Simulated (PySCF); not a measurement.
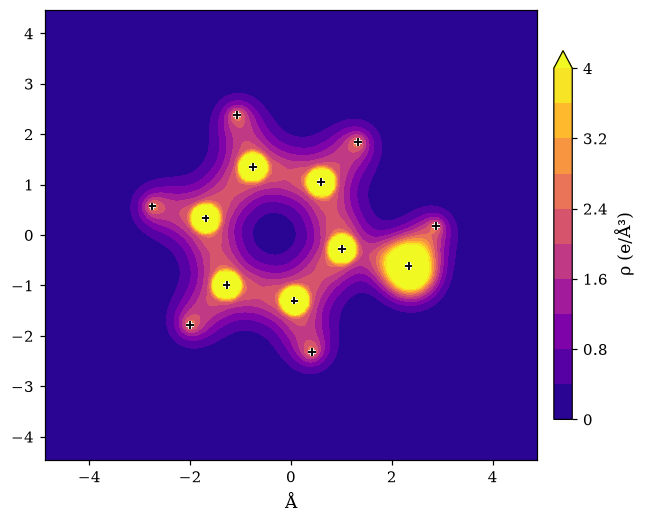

The total electron density on a plane through atoms (crosses mark nuclei in the plane).

These are results of PySCF 2.14.0, PBE0-D3(BJ)/def2-SVP, SCF density, gas phase, not measurements.

Candidates:
A. CSe2···C6H6 (SMILES [Se]=C=[Se].c1ccccc1)
B. C6H6O···C5H5P (SMILES Oc1ccccc1.c1ccpcc1)
C. CHF2I···C6H6 (SMILES FC(F)I.c1ccccc1)

### Which system is this?

Candidate B: C6H6O···C5H5P on the plane of atoms C7, C6 and H12, which holds O, C and H. C–O (1.36 Å): ρ at the midpoint is about 2.3 e/Å³, with its minimum of 1.9 e/Å³ about 0.5 Å from C. C–C (1.39 Å): ρ is about 2.1 e/Å³ halfway.

Run times: 3 timed runs behind this (inputs of 15 to 24 atoms) took 60 s to 3 min of wall time each, on one thread of various Arm Neoverse and Intel Xeon processors. The hosts were shared with other jobs, which can slow a run.
